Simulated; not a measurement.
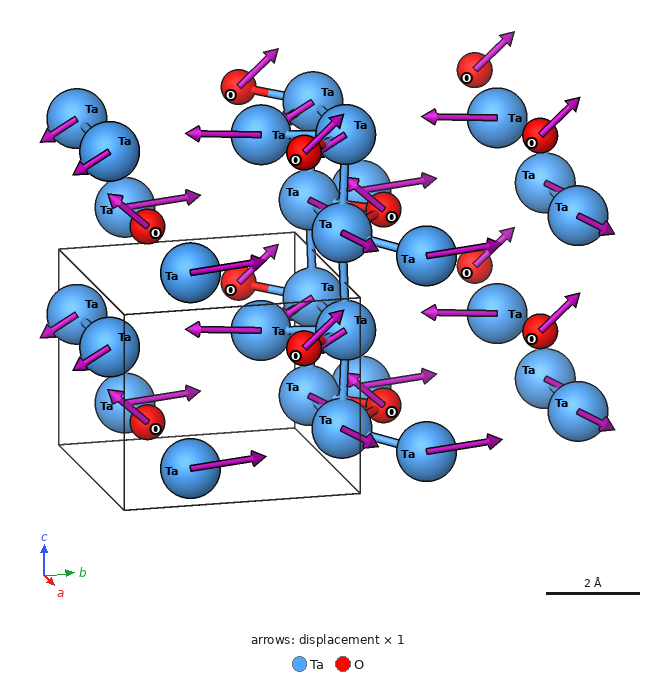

A relaxation of solid Ta$_{3}$O (built on the random type) (coarse preliminary run). The starting structure is drawn; purple arrows show the displacements (the part carried along by the change of the cell is left out), at their true length.

A ball-and-stick model of the cell of the calculation, repeated 1 × 2 × 2 with one cell outlined, seen slightly off an axis.

Case: random cell with space group Pmn2_1 (No. 31).

These are results of DFT PBE, scalar-relativistic, plane waves, PAW, not measurements.

Input file:
```yaml
crystal:
  lattice:
    - [5.4866226694, 0.0, 0.0]
    - [0.0, 5.2933276122, 0.0]
    - [0.0, 0.0, 4.3994107488]
  atoms:
    - { symbol: Ta, position: [0.25, 0.9919202507, 0.25] }
    - { symbol: Ta, position: [0.75, 0.9919202507, 0.25] }
    - { symbol: Ta, position: [0.25, 0.0080797493, 0.75] }
    - { symbol: Ta, position: [0.75, 0.0080797493, 0.75] }
    - { symbol: Ta, position: [0.0, 0.2812428243, 0.1897151964] }
    - { symbol: Ta, position: [0.5, 0.7187571757, 0.6897151964] }
    - { symbol: O, position: [0.5, 0.2374995354, 0.2625004646] }
    - { symbol: O, position: [0.0, 0.7625004646, 0.7625004646] }
basis:
  ecutwfc: 420
kpoints:
  mp_grid: { grid: [4, 4, 4] }
hamiltonian:
  xc: pbe
scf:
  occupations: { method: gaussian, width: 0.1 }
  lower_state_search: "off"
output:
  forces: true
  stress: true
  eigenvalues: true
relax:
  adjacent_minimum: "off"
  f_tol: 0.04
  max_steps: 70
  cell: { stress_tol: 0.4 }
```

### Which element moves most?

Tantalum: up to 1.73 Å, against 1.22 Å for oxygen.

### What happened in the run?

After 19 accepted moves (21 points after the start) the energy has fallen by 3432 meV per atom. The largest force component goes from 20 to 0.017 eV/Å. The pressure goes from 98.27 to 0.12 GPa. The SCF was repeated twice at an unchanged geometry on a basis and grid sized afresh for the cell, which shifted the energy by 9.8 meV per atom at most. The largest moves relative to the cell, 1.73 Å, are those of Ta5 and Ta6. Ta6 goes along −b. By element the largest moves are Ta 1.73 Å, O 1.22 Å. The volume changes by +13.5 %, with a 5.487 → 6.003 Å (+9.4 %), b 5.293 → 4.988 Å (−5.8 %), c 4.399 → 4.841 Å (+10.0 %). Some distances before and after: Ta1–Ta6 2.777 → 5.032 Å, Ta1–Ta6 (another image) 4.771 → 2.777 Å, Ta1–Ta6 (another image) 3.170 → 4.690 Å, Ta1–Ta6 (another image) 4.520 → 3.323 Å. New bonds form: Ta1–O8 (2.82 → 2.13 Å), Ta1–Ta5 (4.01 → 3.08 Å), Ta1–Ta6 (4.77 → 2.78 Å), Ta2–O8 (2.82 → 2.13 Å). Bond angles that change, for instance: Ta3–Ta1–Ta3 175.5° → 112.8°, Ta3–Ta1–Ta5 81.0° → 124.5°, Ta5–Ta1–O7 88.6° → 121.0°. The space group stays Pmn2_1 (No. 31). The run took roughly 6 core-minutes on a shared host.
